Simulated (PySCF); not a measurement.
# CHO2 (SMILES [O]C=O): USVWN5/STO-3G

What is the energy change on altering one bond length of CHO2 at USVWN5/STO-3G? Input form: a Python script.

Program for the calculation: PySCF 2.14.0.

12 further runs of the same task are left out: 3 that didn't finish, 9 set aside as unsound or not needed.

### 1 The molecule

CHO2 has 4 atoms, charge 0, and is taken as a doublet. SMILES: `[O]C=O`. The shape is that of a PBE0-D4/def2-TZVP optimisation.

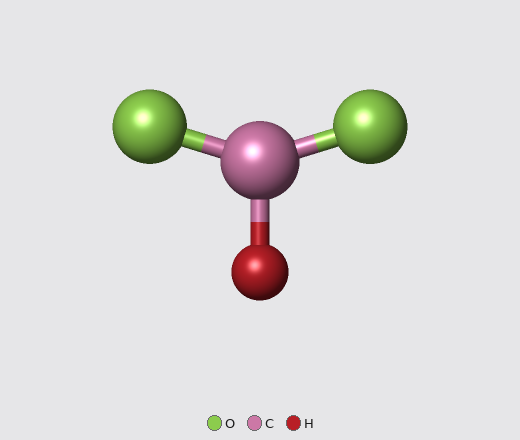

Viewed from a chosen angle; oxygen green, carbon pink, hydrogen red.

### 2 The energy at USVWN5/STO-3G

Contents of start.xyz:

```xyz
4

O     -1.139100     0.040200     0.481900
C     -0.004500    -0.097700     0.071000
O      1.014500    -0.755200     0.138000
H      0.184800     0.752600    -0.711300
```

Contents of input.py:

```python
from pyscf import gto, dft

mol = gto.M(
    atom='start.xyz',
    verbose=3,
    max_memory=1860,
    spin=1,
    basis='sto-3g',
)

mf = dft.UKS(mol)
mf.xc = 'svwn'
mf.conv_tol = 1e-10
mf.grids.level = 5
mf.kernel()
if not mf.converged:
    mf = mf.newton().run(mf.mo_coeff, mf.mo_occ)

e_tot = mf.e_tot
print(f'total energy: {e_tot:.8f} hartree')
```

Command:

```sh
$ OMP_NUM_THREADS=1 python input.py
```

The program printed:

```text
converged SCF energy = -185.048518392143  <S^2> = 0.75184373  2S+1 = 2.0018429
total energy: -185.04851839 hartree
```

It took 2.1 s on 1 thread of Arm Neoverse V2, shared host; peak memory 0.14 GiB.

### 3 The distorted shape, same level

Contents of calc.py:

```python
from pyscf import gto, dft

system = gto.M(
    atom='''
O   -2.973327   1.223717   0.361298
C   -1.838727   1.085817  -0.049602
O    1.014500  -0.755200   0.138000
H   -1.649427   1.936117  -0.831902
''',
    spin=1,
    max_memory=1860,
    basis='sto-3g',
    verbose=3,
)

mf = dft.UKS(system)
mf.xc = 'svwn'
mf.grids.level = 5
mf.conv_tol = 1e-10
mf.kernel()
if not mf.converged:
    mf = mf.newton().run(mf.mo_coeff, mf.mo_occ)

energy = mf.e_tot
print('E = %.10f Eh' % energy)
```

Command:

```sh
$ OMP_NUM_THREADS=1 python calc.py
```

The program printed:

```text
WARN: HOMO -0.0164501389784864 >= LUMO -0.0164455102094268

WARN: HOMO -0.124420672428439 >= LUMO -0.124118132891894

WARN: HOMO -0.00581718915090657 >= LUMO -0.0053723630637057

WARN: HOMO -0.0128023020120147 >= LUMO -0.0122413493845451

WARN: HOMO -0.0150514748385923 >= LUMO -0.0145383558226269

WARN: HOMO -0.029820143513791 >= LUMO -0.0292858891235709

WARN: HOMO -0.0285043461149537 >= LUMO -0.0279399371613513

WARN: HOMO -0.0283202261465388 >= LUMO -0.0277507449344807

WARN: HOMO -0.0284292497473748 >= LUMO -0.0278606111479403

WARN: HOMO -0.0284439438981002 >= LUMO -0.0278755318317684

WARN: HOMO -0.0284446355292812 >= LUMO -0.0278762481104763

WARN: HOMO -0.0284448592739865 >= LUMO -0.0278764647868018

converged SCF energy = -184.846619629247  <S^2> = 1.7370764  2S+1 = 2.8192739
E = -184.8466196292 Eh
```

Wall time 4.5 s (1 thread of Arm Neoverse V2, shared host); peak memory 0.14 GiB.

### 4 Outcome

At USVWN5/STO-3G:

| quantity | value |
| --- | --- |
| first shape: total energy | -185.04852 Eh |
| first shape: dipole moment | 1.09 D |
| first shape: HOMO energy (highest over α and β) | -3.72 eV |
| first shape: LUMO energy (lowest over α and β) | -2.69 eV |
| first shape: ⟨S²⟩ | 0.752 |
| distorted shape: total energy | -184.84662 Eh |
| distorted shape: dipole moment | 0.93 D |
| distorted shape: HOMO energy (highest over α and β) | -0.77 eV |
| distorted shape: LUMO energy (lowest over α and β) | -0.76 eV |
| distorted shape: ⟨S²⟩ | 1.737 |
| energy change with the C2–O3 bond stretched from 1.215 to 3.401 Å | 5.494 eV |

In words: With the C2–O3 bond stretched from 1.215 to 3.401 Å the energy rises by 5.49 eV (530 kJ/mol). The first shape isn't relaxed at this level, so the change isn't measured from a minimum. The minimal basis adds a large error of its own. Mulliken charges (first shape) run from -0.13 on O1 to +0.15 on H4; they depend strongly on the basis. ⟨S²⟩ (distorted shape) is 1.74 where a pure doublet has 0.75: the reference is spin-contaminated.
